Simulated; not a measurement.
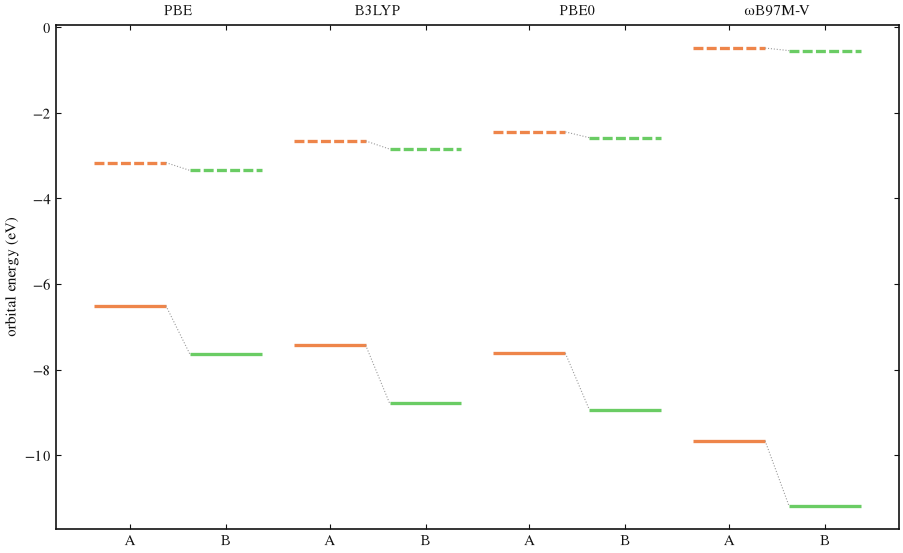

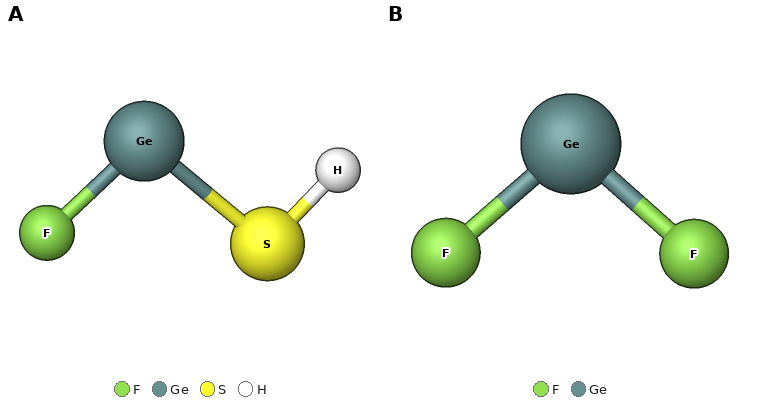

One change: A, GeHSF (SMILES [F][Ge][SH]), becomes B, GeF₂ (SMILES [F][Ge][F]). SH on Ge is replaced by F. HOMO (solid) and LUMO (dashed) computed in def2-TZVPP at PBE0-D4/def2-TZVP geometries, both minima by their frequencies, gas phase.

> What does the change do to HOMO and LUMO?

PBE: the HOMO falls by 1.13 eV, the LUMO falls by 0.18 eV, and the separation goes from 3.34 to 4.29 eV. B3LYP: the HOMO falls by 1.36 eV, the LUMO falls by 0.19 eV, and the separation goes from 4.77 to 5.94 eV. PBE0: the HOMO falls by 1.32 eV, the LUMO falls by 0.14 eV, and the separation goes from 5.17 to 6.36 eV. ωB97M-V: the HOMO falls by 1.52 eV, the LUMO falls by 0.06 eV, and the separation goes from 9.18 to 10.64 eV.

> Do the functionals agree on the effect?

They agree on the direction for both levels; the HOMO shift lies between −1.52 and −1.13 eV and the LUMO shift between −0.19 and −0.06 eV, while the separations themselves differ by up to 6.4 eV between functionals.
